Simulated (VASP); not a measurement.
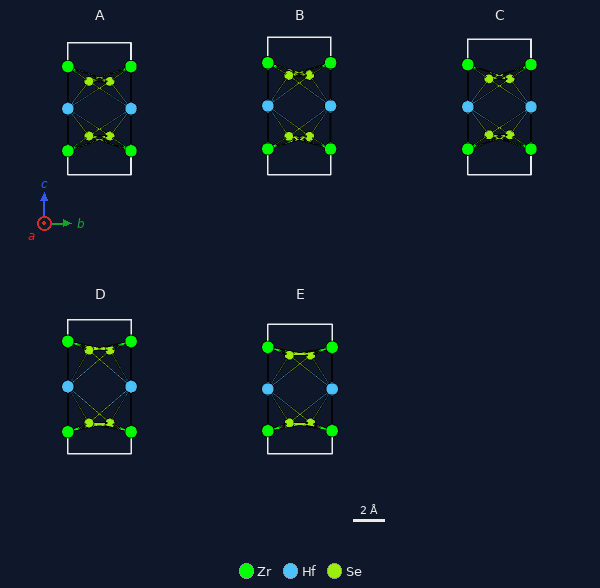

5 geometries from one relaxation of a crystal of HfZr2Se4 (a generated structure, set up in P6/mmm), in shuffled order. Style: ball-and-stick. Shown: the cell of the calculation, along the a axis.

The run lets cell and atoms move.

Method: VASP, Kohn-Sham DFT of a periodic cell, PBE, VASP PAW PBE potentials, recommended. Settings: plane-wave cutoff 520 eV; k-point mesh 4 × 4 × 2; occupations gaussian; smearing width 0.15 eV; no spin polarisation.

> Put them in the order of the run, from the start to the converged end.

D, E, B, C, A. They are steps 0, 5, 7, 11, 17, at +139 meV per atom, +70.7 meV per atom, +30.6 meV per atom, +9.4 meV per atom relative to the last. The largest moves relative to the cell, 0.56 Å, are those of Se atoms. By element the largest moves are Se 0.56 Å, Zr 0.15 Å. Hf stays in place. The volume changes by −1.8 %, with a = b 4.788 → 4.782 Å (−0.1 %), c 8.784 → 8.642 Å (−1.6 %). Near-neighbour distances that change, for instance: Hf–Se 3.650 → 3.290 Å, Zr–Zr 2.857 → 3.112 Å, Hf–Zr 2.964 → 2.765 Å, Se–Zr 2.824 → 2.928 Å. The space group stays P6/mmm (No. 191). Over 17 geometry steps the energy falls by 139 meV per atom. The largest force component goes from 1.5 to 0.074 eV/Å. Pressure: 1.22 GPa at the start and −0.17 GPa at the end. It ran on 1 thread of AMD EPYC 9R45 96-Core Processor (Zen 5) (shared host).

The PBE cell relaxation behind this (7 atoms in its input) took 4 min on one MPI rank of AMD EPYC 9R45 (Zen 5). The command was `mpirun -np 1 vasp_std > vasp.out`. The machine was shared with other jobs.
